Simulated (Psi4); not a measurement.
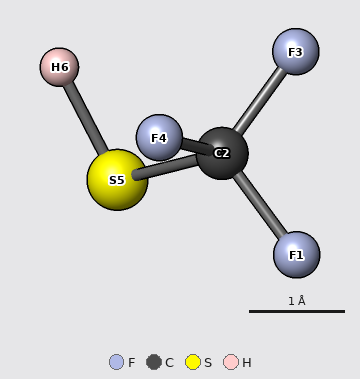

The structure (ball-and-stick view, seen at a tilt; atoms are numbered from 1 in the order of the input). Bond lengths as drawn: C–F 1.33 Å, C–S 1.80 Å and H–S 1.34 Å.

**Run report: CHF₃S, single-point calculation**

CHF₃S, SMILES FC(F)(F)S, computed with r2SCAN/cc-pVTZ, RKS (Psi4 1.11).

The geometry comes from this level: PBE0-D4/def2-TZVP.

Input file (input.dat)
```
memory 1600 MB

molecule m {
  F      0.555700    -0.904600     1.298300
  C      0.126100    -0.394900     0.146500
  F     -0.982300    -1.045000    -0.208500
  F      1.041700    -0.649700    -0.788400
  S     -0.150000     1.372100     0.387100
  H     -0.549200     1.558100    -0.881200
  symmetry c1
}

set basis cc-pVTZ
set scf_type df
set guess sap

energy_value, wavefunction = energy("r2scan", return_wfn=True)
```

Launched with:
```bash
psi4 -i input.dat -o output.dat -n 1
```

The program's output
```
Psi4 1.11 release

   => Loading Basis Set <=

    Name: CC-PVTZ
    Role: ORBITAL
    Keyword: BASIS

         ---------------------------------------------------------
                                   SCF
                              RKS Reference
                        1 Threads,   1525 MiB Core
         ---------------------------------------------------------

  ==> Geometry <==

    Molecular point group: c1
    Full point group: C1

    Geometry (in Angstrom), charge = 0, multiplicity = 1:

       Center              X                  Y                   Z               Mass
    ------------   -----------------  -----------------  -----------------  -----------------
         F            0.478722295019    -0.819459825439     1.112250552763    18.998403162730
         C            0.049122295019    -0.309759825439    -0.039549447237    12.000000000000
         F           -1.059277704981    -0.959859825439    -0.394549447237    18.998403162730
         F            0.964722295019    -0.564559825439    -0.974449447237    18.998403162730
         S           -0.226977704981     1.457240174561     0.201050552763    31.972071174400
         H           -0.626177704981     1.643240174561    -1.067249447237     1.007825032230

  Running in c1 symmetry.

  Rotational constants: A =      0.18789  B =      0.10922  C =      0.10746 [cm^-1]
  Rotational constants: A =   5632.89867  B =   3274.42036  C =   3221.54569 [MHz]
  Nuclear repulsion =  252.710836853054047

  Charge       = 0
  Multiplicity = 1
  Electrons    = 50
  Nalpha       = 25
  Nbeta        = 25

  ==> Algorithm <==

  SCF Algorithm Type is DF.
  DIIS enabled.
  MOM disabled.
  Fractional occupation disabled.
  Guess Type is SAP.
  Energy threshold   = 1.00e-06
  Density threshold  = 1.00e-06
  Integral threshold = 1.00e-12

  ==> Primary Basis <==

  Basis Set: CC-PVTZ
    Blend: CC-PVTZ
    Number of shells: 58
    Number of basis functions: 168
    Number of Cartesian functions: 194
    Spherical Harmonics?: true
    Max angular momentum: 3

  ==> DFT Potential <==

   => LibXC <=

    Version 7.1.2

   => Composite Functional: R2SCAN <=

    r2SCAN Meta-GGA XC Functional  (0.1021/acs.jpclett.0c02405)

    Deriv               =              1
    GGA                 =           TRUE
    Meta                =           TRUE

    Exchange Hybrid     =          FALSE
    MP2 Hybrid          =          FALSE

   => Exchange Functionals <=

    1.0000   XC_MGGA_X_R2SCAN

   => Correlation Functionals <=

    1.0000   XC_MGGA_C_R2SCAN

   => LibXC Density Thresholds  <==

    XC_MGGA_C_R2SCAN:  1.00E-15
    XC_MGGA_X_R2SCAN:  1.00E-11

   => Molecular Quadrature <=

    Radial Scheme          =       TREUTLER
    Pruning Scheme         =           NONE
    Nuclear Scheme         =       TREUTLER

    Blocking Scheme        =         OCTREE
    BS radius alpha        =              1
    Pruning alpha          =              1
    Radial Points          =             75
    Spherical Points       =            302
    Total Points           =         129414
    Total Blocks           =           1042
    Max Points             =            256
    Max Functions          =            168
    Weights Tolerance      =       1.00E-15

   => Loading Basis Set <=

    Name: (CC-PVTZ AUX)
    Role: JKFIT
    Keyword: DF_BASIS_SCF

  ==> Integral Setup <==

  DFHelper Memory: AOs need 0.105 GiB; user supplied 0.105 GiB.
  SCF_SUBTYPE=INCORE selected. In-core MEM_DF algorithm will be used.
  Using in-core AOs.

  ==> MemDFJK: Density-Fitted J/K Matrices <==

    J tasked:                   Yes
    K tasked:                    No
    wK tasked:                   No
    Memory [MiB]:               107
    Algorithm:                 Core
    Schwarz Cutoff:           1E-12
    Mask sparsity (%):       0.6094
    Fitting Condition:        1E-10

   => Auxiliary Basis Set <=

  Basis Set: (CC-PVTZ AUX)
    Blend: CC-PVTZ-JKFIT
    Number of shells: 147
    Number of basis functions: 467
    Number of Cartesian functions: 564
    Spherical Harmonics?: true
    Max angular momentum: 4

  Cached 50.0% of DFT collocation blocks in 0.612 [GiB].

  Minimum eigenvalue in the overlap matrix is 2.3272650429E-03.
  Reciprocal condition number of the overlap matrix is 4.4852752510E-04.
    Using symmetric orthogonalization.

  ==> Pre-Iterations <==

  ==> SAP guess <==

   => Molecular Quadrature <=

    Radial Scheme          =       TREUTLER
    Pruning Scheme         =           NONE
    Nuclear Scheme         =       TREUTLER

    Blocking Scheme        =         OCTREE
    BS radius alpha        =              1
    Pruning alpha          =              1
    Radial Points          =             75
    Spherical Points       =            302
    Total Points           =         129413
    Total Blocks           =           1042
    Max Points             =            256
    Max Functions          =            168
    Weights Tolerance      =       1.00E-15

   -------------------------------------------------------
    Irrep   Nso     Nmo     Nalpha   Nbeta   Ndocc  Nsocc
   -------------------------------------------------------
     A        168     168      25      25      25       0
   -------------------------------------------------------
    Total     168     168      25      25      25       0
   -------------------------------------------------------

  ==> Iterations <==

                           Total Energy        Delta E     RMS |[F,P]|

   @DF-RKS iter   1:  -735.32616540487015   -7.35326e+02   9.76439e-03 ADIIS/DIIS
   @DF-RKS iter   2:  -734.50753499707503    8.18630e-01   1.10665e-02 ADIIS/DIIS
   @DF-RKS iter   3:  -736.39199624692856   -1.88446e+00   1.13490e-03 ADIIS/DIIS
   @DF-RKS iter   4:  -736.40371427561467   -1.17180e-02   8.39218e-04 ADIIS/DIIS
   @DF-RKS iter   5:  -736.41059325119591   -6.87898e-03   2.39132e-04 ADIIS/DIIS
   @DF-RKS iter   6:  -736.41109168684625   -4.98436e-04   3.39177e-05 DIIS
   @DF-RKS iter   7:  -736.41110161841107   -9.93156e-06   1.65651e-05 DIIS
   @DF-RKS iter   8:  -736.41110448798509   -2.86957e-06   4.50015e-06 DIIS
   @DF-RKS iter   9:  -736.41110469236457   -2.04379e-07   8.48553e-07 DIIS
  Energy and wave function converged.

  ==> Post-Iterations <==

   Electrons on quadrature grid:
      Ntotal   =   50.0000027658 ; deviation = 2.766e-06

    Orbital Energies [Eh]
    ---------------------

    Doubly Occupied:

       1A    -88.596945     2A    -24.540552     3A    -24.536626
       4A    -24.536613     5A    -10.319446     6A     -7.891207
       7A     -5.838320     8A     -5.834484     9A     -5.827526
      10A     -1.296313    11A     -1.208171    12A     -1.203588
      13A     -0.773780    14A     -0.657995    15A     -0.576482
      16A     -0.572465    17A     -0.533721    18A     -0.444800
      19A     -0.442999    20A     -0.420493    21A     -0.406592
      22A     -0.387579    23A     -0.382872    24A     -0.345923
      25A     -0.261904

    Virtual:

      26A     -0.037283    27A      0.021674    28A      0.089930
      29A      0.100902    30A      0.159440    31A      0.203382
      32A      0.252603    33A      0.268505    34A      0.275298
      35A      0.286926    36A      0.293881    37A      0.319261
      38A      0.342118    39A      0.409800    40A      0.432400
      41A      0.439775    42A      0.487822    43A      0.633553
      44A      0.655521    45A      0.659832    46A      0.691309
      47A      0.777928    48A      0.780099    49A      0.789805
      50A      0.815005    51A      0.839317    52A      0.891931
      53A      0.927132    54A      0.928677    55A      0.933873
      56A      0.942324    57A      0.975247    58A      1.075116
      59A      1.107471    60A      1.150887    61A      1.242938
      62A      1.439754    63A      1.507817    64A      1.521234
      65A      1.531231    66A      1.600802    67A      1.631735
      68A      1.673508    69A      1.715341    70A      1.734348
      71A      1.772474    72A      1.801061    73A      1.814447
      74A      1.830220    75A      1.850394    76A      1.881881
      77A      1.908031    78A      1.919470    79A      1.934031
      80A      1.974925    81A      1.986789    82A      2.054427
      83A      2.058559    84A      2.101392    85A      2.256227
      86A      2.310911    87A      2.311903    88A      2.373715
      89A      2.439172    90A      2.485137    91A      2.507425
      92A      2.563091    93A      2.594179    94A      2.747279
      95A      2.809986    96A      2.946718    97A      2.953334
      98A      3.102109    99A      3.107825   100A      3.158876
     101A      3.327676   102A      3.340547   103A      3.352676
     104A      3.440076   105A      3.467572   106A      3.489716
     107A      3.516050   108A      3.549419   109A      3.558656
     110A      3.576512   111A      3.610720   112A      3.646801
     113A      3.697690   114A      3.896515   115A      4.023110
     116A      4.132018   117A      4.246512   118A      4.448130
     119A      4.785545   120A      4.814214   121A      4.827660
     122A      4.835141   123A      4.865064   124A      4.910697
     125A      4.977977   126A      5.749188   127A      6.019535
     128A      6.039215   129A      6.879367   130A      6.914155
     131A      6.917265   132A      6.917605   133A      6.918684
     134A      6.920696   135A      6.924043   136A      6.924057
     137A      6.924915   138A      7.024528   139A      7.042502
     140A      7.045002   141A      7.080986   142A      7.150489
     143A      7.156862   144A      7.333514   145A      7.403791
     146A      7.414538   147A      7.605381   148A      7.622952
     149A      7.626360   150A      8.315422   151A      8.320114
     152A      8.354485   153A      8.360798   154A      8.422309
     155A      8.424960   156A      8.479306   157A      8.780064
     158A      8.826485   159A      8.835231   160A      8.938489
     161A      9.114252   162A      9.138162   163A      9.158294
     164A      9.166520   165A     10.096087   166A     11.320781
     167A     11.382865   168A     11.909946

    Final Occupation by Irrep:
              A
    DOCC [    25 ]
    NA   [    25 ]
    NB   [    25 ]

  @DF-RKS Final Energy:  -736.41110469236457

   => Energetics <=

    Nuclear Repulsion Energy =            252.7108368530540474
    One-Electron Energy =               -1522.3552728296454006
    Two-Electron Energy =                 595.9681257354319541
    DFT Exchange-Correlation Energy =     -62.7347944512050972
    Empirical Dispersion Energy =           0.0000000000000000
    VV10 Nonlocal Energy =                  0.0000000000000000
    Total Energy =                       -736.4111046923645745

Computation Completed

Properties will be evaluated at   0.000000,   0.000000,   0.000000 [a0]

Properties computed using the SCF density matrix

 Multipole Moments:

 ------------------------------------------------------------------------------------
     Multipole            Electronic (a.u.)      Nuclear  (a.u.)        Total (a.u.)
 ------------------------------------------------------------------------------------

 L = 1.  Multiply by 2.5417464519 to convert [e a0] to [Debye]
 Dipole X            :          0.7948559           -0.9554177           -0.1605617
 Dipole Y            :         -3.3964273            3.7900512            0.3936239
 Dipole Z            :          0.4607147           -0.7530036           -0.2922889
 Magnitude           :                                                    0.5158999

 ------------------------------------------------------------------------------------

	total time  =         16 seconds =       0.27 minutes

    Psi4 run time: 0:00:15.53
```

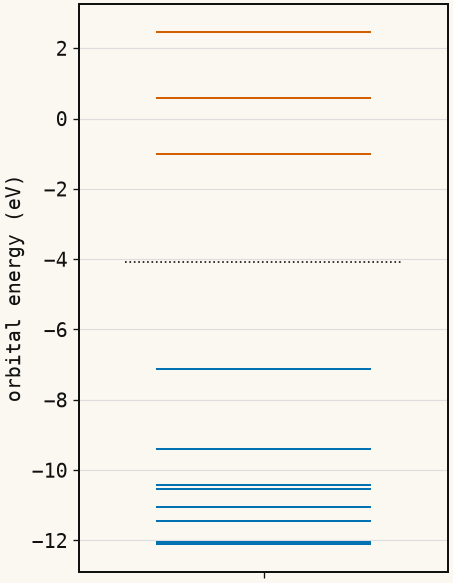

Orbital energies near the frontier; the dotted line parts filled from empty levels, and levels within 0.02 eV of each other stand side by side. Highest filled −7.13 eV, lowest empty −1.01 eV, 6.12 eV apart.

Results in brief

| quantity | value |
| --- | --- |
| outcome | converged |
| total energy | −736.411105 hartree |
| basis functions | 168 |
| HOMO | −7.13 eV |
| LUMO | −1.01 eV |
| dipole moment | 1.31 D |
| hardware | 1 thread of Intel Xeon (Sapphire Rapids), 64 GiB of memory available, shared host |
| wall time | 17 s |
| peak memory | 0.94 GiB |
